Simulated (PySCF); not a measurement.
# triplet PN at 6 levels

We compute a comparison of 6 runs (UHF/3-21G, U-wB97M-V/aug-cc-pVTZ, UB3LYP/aug-cc-pVTZ, UBHLYP/aug-cc-pVTZ, UM06-2X/aug-cc-pVTZ, UPBE/aug-cc-pVTZ) of triplet PN. 

The calculation is run with PySCF 2.14.0.

4 further runs of the same task are left out: 4 set aside as unsound or not needed. Runs told in other sessions of the task aren't counted.

## 1. Starting point

PN: 2 atoms, total charge 0, spin state triplet. As SMILES of the parent species, `N#P`. The bond length is the one measured for the parent species. That shape belongs to the parent species and isn't relaxed for this state.

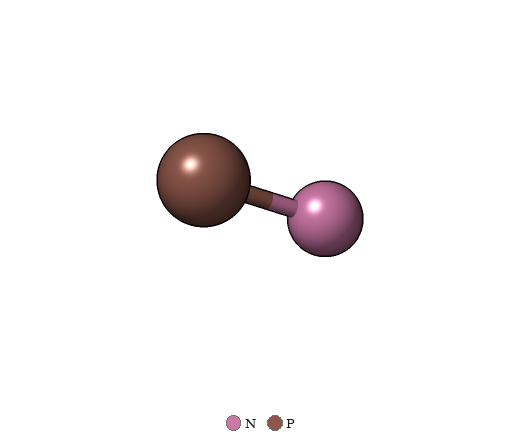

Viewed from a chosen angle; nitrogen pink, phosphorus brown.

## 2. A single-point energy at UHF/3-21G (run 1)

The input, input.py:

```python
from pyscf import gto, scf

mol = gto.Mole()
mol.atom = '''
N        0.000000       0.000000       0.000000
P        0.000000       0.000000       1.490866
'''
mol.max_memory = 1860
mol.verbose = 4
mol.spin = 2
mol.basis = '3-21g'
mol.charge = 0
mol.build()

mf = scf.UHF(mol)
mf.conv_tol = 1e-10
mf.kernel()
if not mf.converged:
    mf = mf.newton().run(mf.mo_coeff, mf.mo_occ)

e_tot = mf.e_tot
print(f'total energy: {e_tot:.8f} hartree')
```

Launch:

```console
OMP_NUM_THREADS=1 python input.py
```

Standard output:

```text
PySCF version 2.14.0

[INPUT] num. atoms = 2
[INPUT] num. electrons = 22
[INPUT] charge = 0
[INPUT] spin (= nelec alpha-beta = 2S) = 2
[INPUT] symmetry False subgroup None
[INPUT] Mole.unit = angstrom
[INPUT] Symbol           X                Y                Z      unit          X                Y                Z       unit  Magmom
[INPUT]  1 N      0.000000000000   0.000000000000   0.000000000000 AA    0.000000000000   0.000000000000   0.000000000000 Bohr   0.0
[INPUT]  2 P      0.000000000000   0.000000000000   1.490866000000 AA    0.000000000000   0.000000000000   2.817328428426 Bohr   0.0

nuclear repulsion = 37.2693502612576
number of shells = 12
number of NR pGTOs = 42
number of NR cGTOs = 22
basis = 3-21g
ecp = {}

[... 18 lines left out ...]
[... the frontier-level lines of each cycle are left out ...]
[... 3 lines left out ...]
[... 74 lines left out ...]
converged SCF energy = -392.977338856426  <S^2> = 2.3326465  2S+1 = 3.2141229
total energy: -392.97733886 hartree
```

Wall time 0.54 s (1 thread of Arm Neoverse V2, shared host); peak memory 0.099 GiB.

## 3. A single-point energy at U-wB97M-V/aug-cc-pVTZ (run 2)

The input, calc.py:

```python
from pyscf import gto, dft

mol = gto.M(
    atom='N 0.000000 0.000000 0.000000; P 0.000000 0.000000 1.490866',
    spin=2,
    max_memory=1860,
    basis='aug-cc-pvtz',
    verbose=3,
    charge=0,
)

ks = dft.UKS(mol, xc='wb97m-v')
ks.nlcgrids.level = 1
ks.conv_tol = 1e-10
ks.grids.level = 5
ks.kernel()
if not ks.converged:
    ks = ks.newton().run(ks.mo_coeff, ks.mo_occ)

e_final = ks.e_tot
print(f'total energy: {e_final:.8f} hartree')
```

Launch:

```console
OMP_NUM_THREADS=1 python calc.py
```

Standard output:

```text
WARN: HOMO -0.0851431415757023 >= LUMO -0.333735344045314

converged SCF energy = -395.91688712658  <S^2> = 2.017315  2S+1 = 3.0115212
total energy: -395.91688713 hartree
```

Run time: 41 s. Hardware: 1 thread of Arm Neoverse V2, shared host; peak memory 0.51 GiB.

Runs 3 to 5 aren't shown in full; the table further down has their settings and results.

## 4. A single-point energy at UPBE/aug-cc-pVTZ (run 6)

The input, calc.py:

```python
from pyscf import gto, dft

mol = gto.M(
    atom=[
    ('N', (0.000000, 0.000000, 0.000000)),
    ('P', (0.000000, 0.000000, 1.490866)),
],
    charge=0,
    basis='aug-cc-pvtz',
    spin=2,
    verbose=3,
    max_memory=1860,
)

mf = dft.UKS(mol, xc='pbe')
mf.conv_tol = 1e-10
mf.grids.level = 5
mf.kernel()
if not mf.converged:
    mf = mf.newton().run(mf.mo_coeff, mf.mo_occ)

energy = mf.e_tot
print('Final energy', energy)
```

Launch:

```console
OMP_NUM_THREADS=1 python calc.py
```

Standard output:

```text
WARN: HOMO -0.127081329967955 >= LUMO -0.326175871519846

WARN: HOMO -0.0949839144400974 >= LUMO -0.185938040253106

WARN: HOMO -0.148595471268397 >= LUMO -0.276414603335384

WARN: HOMO -0.149576970446469 >= LUMO -0.276927707575824

WARN: HOMO -0.148305406108864 >= LUMO -0.274089250543888

WARN: HOMO -0.149224390856838 >= LUMO -0.274422316922145

WARN: HOMO -0.149077095104843 >= LUMO -0.274098638417394

WARN: HOMO -0.149048944716993 >= LUMO -0.274063419047948

WARN: HOMO -0.149013061676319 >= LUMO -0.273997681244573

WARN: HOMO -0.14903690759551 >= LUMO -0.274023635153336

WARN: HOMO -0.14903153784094 >= LUMO -0.274018098707813

WARN: HOMO -0.149032138464217 >= LUMO -0.274018040689436

WARN: HOMO -0.149032429513758 >= LUMO -0.274018005790403

converged SCF energy = -395.739813294604  <S^2> = 2.0090389  2S+1 = 3.0060199
Final energy -395.7398132946039
```

Wall time 11 s (1 thread of Arm Neoverse V2, shared host); peak memory 0.46 GiB.

## 5. The series

| run | level | integration grid | nlc grid | energy (Eh) | dipole moment (D) | HOMO energy (eV) | LUMO energy (eV) | wall time |
| --- | --- | --- | --- | --- | --- | --- | --- | --- |
| 1 | UHF/3-21G | – | – | -392.977339 | 0.04 | -7.76 | 0.20 | 0.54 s |
| 2 | U-wB97M-V/aug-cc-pVTZ | 5 | 1 | -395.916887 | 1.15 | -7.13 | -4.01 | 41 s |
| 3 | UB3LYP/aug-cc-pVTZ | 5 | – | -395.973172 | 1.21 | -5.01 | – | 12 s |
| 4 | UBHLYP/aug-cc-pVTZ | 5 | – | -395.920666 | 1.13 | -6.35 | -4.69 | 13 s |
| 5 | UM06-2X/aug-cc-pVTZ | 5 | – | -395.910319 | 1.14 | -6.16 | -4.89 | 31 s |
| 6 | UPBE/aug-cc-pVTZ | 5 | – | -395.739813 | 1.18 | -4.06 | – | 11 s |

## 6. What came out

| quantity | value |
| --- | --- |
| run 6: total energy | -395.73981 Eh |
| run 6: dipole moment | 1.18 D |
| run 6: HOMO energy (highest over α and β) | -4.06 eV |
| run 6: ⟨S²⟩ | 2.009 |

The dipole moment (its size) runs from 0.04 D (UHF/3-21G) to 1.21 D (UB3LYP/aug-cc-pVTZ). The two ends differ in method and basis. The two dipoles point in opposite directions. Totals of different functionals can't be ranked against each other. Spin contamination of the reference: run 1 ⟨S²⟩ = 2.33. All runs together took 1.8 min, the longest 41 s.

Huber and Herzberg's tables give the ground state of this molecule as 1Σ+; the runs here treat another spin state.
